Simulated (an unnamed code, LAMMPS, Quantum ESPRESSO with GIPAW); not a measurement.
# From local structure to NMR parameters in Si7B2Li2O18

The model is a borosilicate glass of 29 atoms, Si7B2Li2O18, relaxed by DFT.

```xyz
29
Lattice="7.0837 0.2625 -0.0446 0.2625 7.7885 -0.3453 -0.0446 -0.3453 7.4847" Properties=species:S:1:pos:R:3 pbc="T T T"
Si    3.3057    0.8646    2.8641
Si    0.2880    1.0451    3.3589
Si    3.5334    1.1312    5.9081
Si    6.7435    3.9137    1.8086
Si    5.6973    6.7639    1.8497
Si    4.1384    3.0845    0.8001
Si    5.9119    6.7326    6.1635
B     0.9646    0.0136    5.8704
B     2.1822    4.4162    2.2171
Li    3.9081    5.3008    4.0424
Li    7.3092    5.3142    4.2743
O     4.2063    7.1303    2.4644
O     6.7640    2.7954    3.0170
O     3.5653    1.5495    4.3257
O     5.7215    6.6517    0.2499
O     2.0011    4.9000    3.4421
O     0.4729    6.7880    6.0529
O     5.7406    3.4158    0.6284
O     1.1738    3.9262    1.3434
O     6.1558    5.3092    2.4771
O     0.4462    0.9242    4.9683
O     6.4258    0.1201    2.7643
O     4.9074    0.3930    6.3127
O     1.7088    0.8210    2.5926
O     2.2896    0.1015    6.2313
O     3.4779    4.3029    1.6537
O     3.4305    2.4931    6.8119
O     5.5063    5.6218    5.1119
O     4.0180    1.7086    1.6830
```

Atoms are numbered through the whole cell, in this order.

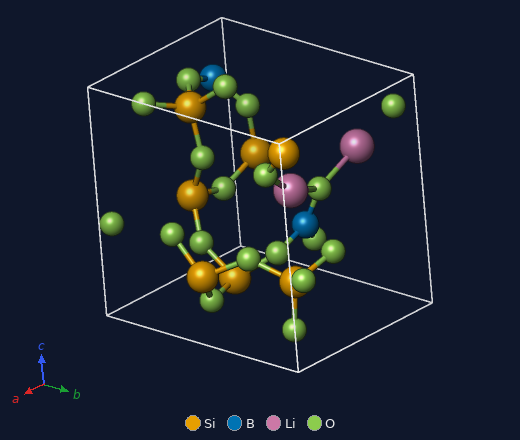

The relaxed model (silicon orange, boron blue, lithium pink, oxygen green). Bonds to atoms that aren't drawn are left out. Some periodic images of atoms are drawn too.

```tsv
atom	surroundings	further	mean bond (Å)	bridge angle (°)
Li10	Li[3]	-	2.141	-
Li11	Li[4]	-	2.150	-
O12	bridging Si-O-Si	near 1 Li	1.653	124
O13	bridging Si-O-Si	-	1.640	139
O14	bridging Si-O-Si	-	1.636	139
O15	bridging Si-O-Si	-	1.624	160
O16	non-bridging B-O	near 2 Li	1.329	-
O17	bridging B-O-Si	near 1 Li	1.526	136
O18	bridging Si-O-Si	-	1.636	126
O19	bridging B-O-Si	-	1.521	122
O20	bridging Si-O-Si	near 1 Li	1.652	134
O21	bridging B-O-Si	-	1.502	137
O22	bridging Si-O-Si	-	1.616	178
O23	bridging Si-O-Si	-	1.625	145
O24	bridging Si-O-Si	-	1.625	141
O25	bridging B-O-Si	-	1.511	136
O26	bridging B-O-Si	-	1.523	130
O27	bridging Si-O-Si	-	1.636	127
O28	non-bridging Si-O	near 2 Li	1.582	-
O29	bridging Si-O-Si	-	1.628	150
```

**Question.** What NMR parameters does DFT with PBE give for these sites (GIPAW shieldings, PAW field gradients)?

Reference lines, from the same functional and files: 7Li: δ = (88.02 − σ), zero at aqueous Li+, fitted to 7 measured sites in Li2CO3, Li2O, Li2S, Li2Si2O5, Li3PO4, LiF and SrLi2SiO4, with a scatter of 0.56 ppm (standard error over the points kept); 17O: δ = (263.5 − σ) / 1.182, zero at liquid water, fitted to 7 measured sites in Al2O3, Li2SO4·H2O, MgO, Na2Si2O5 and SiO2, with a scatter of 5.0 ppm (standard error over the points kept). Those crystals were relaxed in atoms and cell by the unnamed code on the PAW set used for this model (soft_1). The σ that goes into the lines is σ_iso plus the shape term of a spherical sample, 6.7 ppm here. Of the shifts, all of 7Li (fitted from -0.65 to 2.8 ppm) lie beyond the fitted range, where the error can exceed the scatter.

σ_iso holds no macroscopic shape term. C_Q is for 7Li and 17O.

```tsv
atom	σ_iso (ppm)	span (ppm)	δ_iso (ppm)	C_Q (MHz)	η_Q
Li10	83.14	17.5	-1.78	0.465	0.21
Li11	82.72	16.4	-1.36	0.458	0.31
O12	199.7	64.4	48.4	-5.53	0.57
O13	209.4	74.2	40.1	-6.04	0.30
O14	203.2	74.7	45.4	-5.94	0.34
O15	211.7	96.9	38.2	-6.59	0.04
O16	155.4	219.4	85.8	3.44	0.58
O17	173.3	112.2	70.7	-5.88	0.58
O18	203.2	59.5	45.4	-5.53	0.49
O19	173.7	73.2	70.4	-5.58	0.17
O20	195.6	66.8	51.8	-5.92	0.30
O21	182.9	119.8	62.6	-6.46	0.74
O22	208.5	91.9	40.9	-6.75	0.11
O23	200.5	80.2	47.7	-5.96	0.22
O24	203.1	73.1	45.5	-5.88	0.18
O25	169.5	102.7	73.9	-5.94	0.36
O26	177.7	96.4	67.0	-5.84	0.39
O27	210.0	68.9	39.6	-5.71	0.39
O28	206.5	70.0	42.6	-2.85	0.51
O29	201.7	82.9	46.7	-6.28	0.14
```

Non-bridging oxygens have smaller couplings than bridging ones (mean P_Q 3.3 against 6.1 MHz), as their bonds to the modifiers are more ionic. A cell this small, quenched at 100 K/ps, samples local units but gives no reliable shares of them. Strain and the lack of motion tend to raise the couplings of tetrahedral and modifier sites above measured ones. In tests on four oxide crystals this set-up gave field gradients 4 to 9 % above those of a second PAW code at oxygen, and 6 % below at Al in corundum. The k mesh (2×2×2, shifted) is coarse and was not converged for this cell.

Wall times in the study that this comes from, which may hold more runs than are used here (PBE, Li2Si7B2O18, 29 atoms, k-mesh 2×2×2), on shared hosts:

| program | run | cutoff | hardware | wall time |
| --- | --- | --- | --- | --- |
| unnamed code | SCF and fields at the nuclei | 420 eV | 4 threads of Arm Neoverse V1 | 11 s |

Each time is that of one step. Some steps read the files of earlier runs, which need not all be listed here.

[Logs are printed without paths, hosts, clocks, repeated set-up lines and the standing remarks that a program may print on its own settings, such as how far it seeks lower states.]

[Hosts, paths, dates, database ids (printed as entryN), source tags and the programs' standing remarks are cut or masked in the printed files.]

[Where a shifted k mesh is named, it is that of the shielding runs; field gradients and relaxations by the unnamed code can have run on the unshifted mesh.]

[This study's Quantum ESPRESSO runs used a patched development version (8.0dev).]
